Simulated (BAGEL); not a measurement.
# SiH2SCl (SMILES S[SiH]Cl): ROHF/6-31G(d) (density fitting with qzvpp-jkfit, spherical functions)

What is the energy change on altering one bond length of SiH2SCl at ROHF/6-31G* (density fitting with qzvpp-jkfit, spherical functions)? 

The calculation is run with BAGEL 1.2.2.

4 further runs of the same task are left out: 2 that didn't finish, 2 set aside as unsound or not needed. Runs told in other sessions of the task aren't counted.

## 1. The molecule

The species is SiH2SCl (5 atoms), meant as a doublet with charge 0. As SMILES, `S[SiH]Cl`. The coordinates come from a PBE0-D4/def2-TZVP relaxation. This is one conformer, not always the lowest.

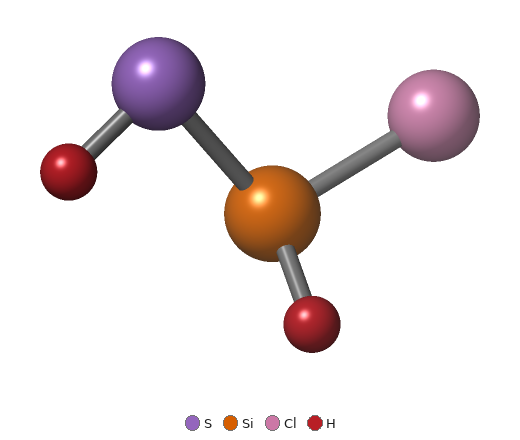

The structure, seen from a chosen angle (sulfur purple, silicon orange, chlorine pink, hydrogen red).

## 2. A single-point energy at ROHF/6-31G(d) (density fitting with qzvpp-jkfit, spherical functions)

Input file input.json:

```json
{ "bagel": [

{
  "title": "molecule",
  "basis": "6-31gs.json",
  "df_basis": "qzvpp-jkfit",
  "angstrom": true,
  "geometry": [
    { "atom": "S", "xyz": [   -1.489500,    0.144700,   -0.110400 ] },
    { "atom": "Si", "xyz": [    0.633500,    0.085900,   -0.296400 ] },
    { "atom": "Cl", "xyz": [    1.324100,    1.826800,    0.545500 ] },
    { "atom": "H", "xyz": [   -1.633000,   -1.077000,   -0.655900 ] },
    { "atom": "H", "xyz": [    1.214800,   -1.053900,    0.475800 ] }
  ]
},
{
  "title": "rohf",
  "nopen": 1
},
{
  "title": "print",
  "file": "orbitals.molden",
  "orbitals": true
}

]}
```

The basis set 6-31G* is read from a file made from the Basis Set Exchange's data (not shown).

Launch:

```
$ BAGEL_NUM_THREADS=1 BAGEL input.json > input.out
```

Standard output:

```text
* using 1 threads per process

  ===============================================================
  ===============================================================

  *** Geometry ***

  { "atom" : "S", "xyz" : [     -2.814747,      0.273443,     -0.208626 ] },
  { "atom" : "Si", "xyz" : [      1.197142,      0.162327,     -0.560115 ] },
  { "atom" : "Cl", "xyz" : [      2.502186,      3.452152,      1.030846 ] },
  { "atom" : "H", "xyz" : [     -3.085923,     -2.035235,     -1.239471 ] },
  { "atom" : "H", "xyz" : [      2.295639,     -1.991582,      0.899132 ] },

  Number of auxiliary basis functions:      420

  Since a DF basis is specified, we compute 2- and 3-index integrals:
    o Being stored without compression. Storage requirement is 0.011 GB

  Number of basis functions:       58
  Number of electrons      :       49

    * METHOD: MOLECULE                             0.16

  *** Open-shell HF ***

  === Nuclear Repulsion ===
   182.3036213202

      * DIIS with orbital gradients will be used.

  === ROHF iteration (6-31gs.json) ===
      0      -1147.02818999          0.02147999           0.06
      1      -1147.08830460          0.00882779           0.06
      2      -1147.09903802          0.00378608           0.06
      3      -1147.10150411          0.00118450           0.06
      4      -1147.10213278          0.00030265           0.06
      5      -1147.10229937          0.00010222           0.06
      6      -1147.10232920          0.00002119           0.06
      7      -1147.10234136          0.00000756           0.06
      8      -1147.10234295          0.00000179           0.06
      9      -1147.10234345          0.00000059           0.06
     10      -1147.10234354          0.00000024           0.06
     11      -1147.10234355          0.00000009           0.06
     12      -1147.10234355          0.00000004           0.06
     13      -1147.10234355          0.00000002           0.06
     14      -1147.10234356          0.00000001           0.06
    * SCF iteration converged.

    * S^2 (ROHF) is 0.7500

    * Permanent dipole moment:
           (   -0.119702,     0.939736,     0.505737) a.u.

    * METHOD: ROHF                                 1.02

    * METHOD: PRINT                                0.01

  ===============================================================
```

It took 1.3 s on 1 thread of Arm Neoverse V2, shared host.

## 3. The distorted shape, same level

Input file input.json:

```json
{ "bagel": [

{
  "title": "molecule",
  "basis": "6-31gs.json",
  "df_basis": "qzvpp-jkfit",
  "angstrom": "true",
  "geometry": [
    { "atom": "S", "xyz": [   -1.576693,    0.315667,   -0.226228 ] },
    { "atom": "Si", "xyz": [    0.546307,    0.256867,   -0.412228 ] },
    { "atom": "Cl", "xyz": [    1.236907,    1.997767,    0.429672 ] },
    { "atom": "H", "xyz": [   -1.720193,   -0.906033,   -0.771728 ] },
    { "atom": "H", "xyz": [    1.214800,   -1.053900,    0.475800 ] }
  ]
},
{ "title": "rohf", "nopen": 1 },
{ "title": "print", "file": "orbitals.molden", "orbitals": "true" }

]}
```

The basis set 6-31G* is read from a file made from the Basis Set Exchange's data (not shown).

Launch:

```
$ BAGEL_NUM_THREADS=1 BAGEL input.json > input.out
```

Standard output:

```text
* using 1 threads per process

  ===============================================================
  ===============================================================

  *** Geometry ***

  { "atom" : "S", "xyz" : [     -2.979518,      0.596524,     -0.427509 ] },
  { "atom" : "Si", "xyz" : [      1.032371,      0.485408,     -0.778998 ] },
  { "atom" : "Cl", "xyz" : [      2.337415,      3.775232,      0.811962 ] },
  { "atom" : "H", "xyz" : [     -3.250694,     -1.712154,     -1.458355 ] },
  { "atom" : "H", "xyz" : [      2.295639,     -1.991582,      0.899132 ] },

  Number of auxiliary basis functions:      420

  Since a DF basis is specified, we compute 2- and 3-index integrals:
    o Being stored without compression. Storage requirement is 0.011 GB

  Number of basis functions:       58
  Number of electrons      :       49

    * METHOD: MOLECULE                             0.14

  *** Open-shell HF ***

  === Nuclear Repulsion ===
   181.3263042091

      * DIIS with orbital gradients will be used.

  === ROHF iteration (6-31gs.json) ===
      0      -1147.01197913          0.02128768           0.07
      1      -1147.07137624          0.00911758           0.07
      2      -1147.08278784          0.00403532           0.07
      3      -1147.08561034          0.00128825           0.07
      4      -1147.08645935          0.00038287           0.07
      5      -1147.08668619          0.00013332           0.07
      6      -1147.08673331          0.00002958           0.06
      7      -1147.08675157          0.00001151           0.07
      8      -1147.08675415          0.00000298           0.07
      9      -1147.08675494          0.00000125           0.06
     10      -1147.08675511          0.00000056           0.07
     11      -1147.08675511          0.00000019           0.07
     12      -1147.08675514          0.00000009           0.07
     13      -1147.08675514          0.00000003           0.07
     14      -1147.08675514          0.00000001           0.06
     15      -1147.08675514          0.00000001           0.07
    * SCF iteration converged.

    * S^2 (ROHF) is 0.7500

    * Permanent dipole moment:
           (   -0.024354,     0.791147,     0.576643) a.u.

    * METHOD: ROHF                                 1.17

    * METHOD: PRINT                                0.01

  ===============================================================
```

Run time: 1.4 s. Hardware: 1 thread of Arm Neoverse V2, shared host.

## 4. Outcome

At ROHF/6-31G* (density fitting with qzvpp-jkfit, spherical functions):

```
                                                          quantity           value
                                         first shape: total energy  -1147.10234 Eh
                                        first shape: dipole moment          2.73 D
                                                 first shape: ⟨S²⟩           0.750
                                     distorted shape: total energy  -1147.08676 Eh
                                    distorted shape: dipole moment          2.49 D
                                             distorted shape: ⟨S²⟩           0.750
energy change with the Si2–H5 bond stretched from 1.494 to 1.719 Å        0.424 eV
```

In words: With the Si2–H5 bond stretched from 1.494 to 1.719 Å the energy rises by 0.42 eV (40.9 kJ/mol). The first shape isn't relaxed at this level, so the change isn't measured from a minimum.
